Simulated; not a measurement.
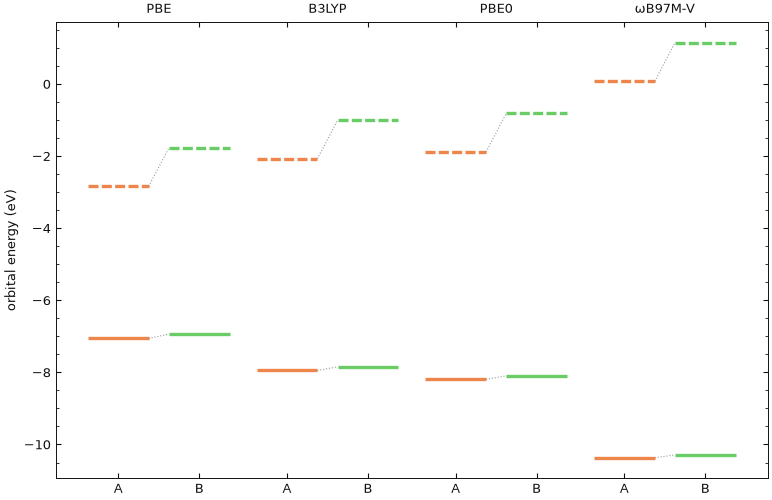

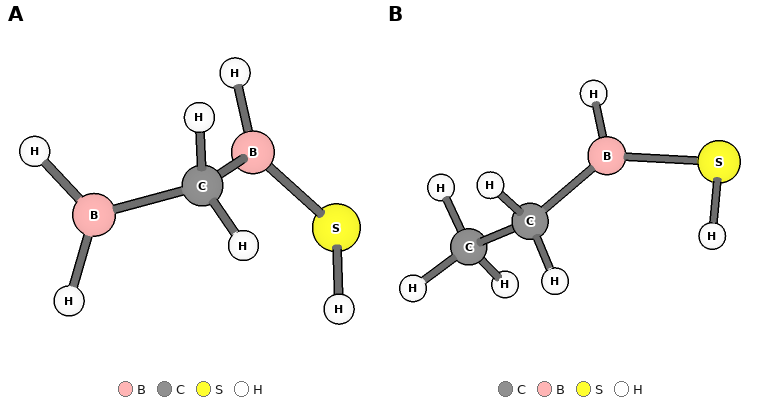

One change: A, CH₆B₂S (SMILES BCBS), becomes B, C₂H₇BS (SMILES CCBS). BH₂ on C is replaced by CH₃. HOMO (solid) and LUMO (dashed) computed in def2-TZVPP at PBE0-D4/def2-TZVP geometries, both minima by their frequencies, gas phase. Empty levels above zero depend strongly on the basis.

Q: What does the change do to HOMO and LUMO?

A: PBE: the HOMO rises by 0.12 eV, the LUMO rises by 1.07 eV, and the separation goes from 4.22 to 5.17 eV. B3LYP: the HOMO rises by 0.10 eV, the LUMO rises by 1.07 eV, and the separation goes from 5.87 to 6.84 eV. PBE0: the HOMO rises by 0.10 eV, the LUMO rises by 1.08 eV, and the separation goes from 6.31 to 7.28 eV. ωB97M-V: the HOMO rises by 0.08 eV, the LUMO rises by 1.07 eV, and the separation goes from 10.44 to 11.44 eV.

Q: Do the functionals agree on the effect?

A: They agree on the direction for both levels; the HOMO shift lies between 0.08 and 0.12 eV and the LUMO shift between 1.07 and 1.08 eV, while the separations themselves differ by up to 6.3 eV between functionals.

Known limits of this run: one conformer of each flexible molecule.
